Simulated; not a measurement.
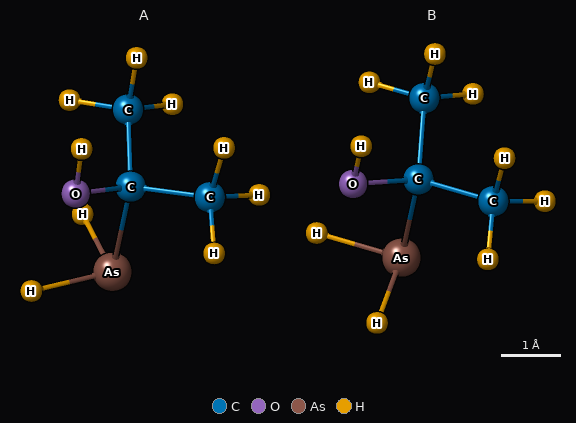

Two geometries of C₃H₉AsO, drawn at one scale. One is the start of a relaxation, the other its converged end. Style: ball-and-stick. Shown from a free direction.

Theory: RKS PBE0-D4/def2-SVP. Settings: no spin polarisation; force threshold 0.015 eV/Å; at most 40 steps.

Question: Which geometry has the lower energy?

Answer: Structure B is the relaxed one. The run was meant to prepare an end point of a later path (inversion) calculation, from a guessed geometry; whether the relaxed structure still is that end point isn't judged here. An H atom moves most after the best rigid fit: 1.15 Å. By element the largest moves are H 1.15 Å, As 0.34 Å, O 0.33 Å, C 0.25 Å. Near-neighbour distances that change, for instance: C–H 1.166 → 1.105 Å, C–O 1.352 → 1.409 Å, H–O 1.020 → 0.967 Å, C–C 1.479 → 1.524 Å. Bond angles that change, for instance: C–C–H 115.6° → 109.8°, H–C–H 103.8° → 108.7°, H–As–H 96.0° → 92.3°. Among other motions, groups turn about As–C by about 60°. Over 17 accepted moves (20 points after the start) the energy falls by 0.470 eV. The largest force component goes from 2.7 to 0.0049 eV/Å. The line search rejected the trial steps at points 9, 16, 19 of the run, counted from 0. The forces were under the threshold at step 5 (counted from 0), but the run went on from there. Cost: 110 s on 2 threads of Arm Neoverse V1 (shared host), peak memory 0.4 GiB.
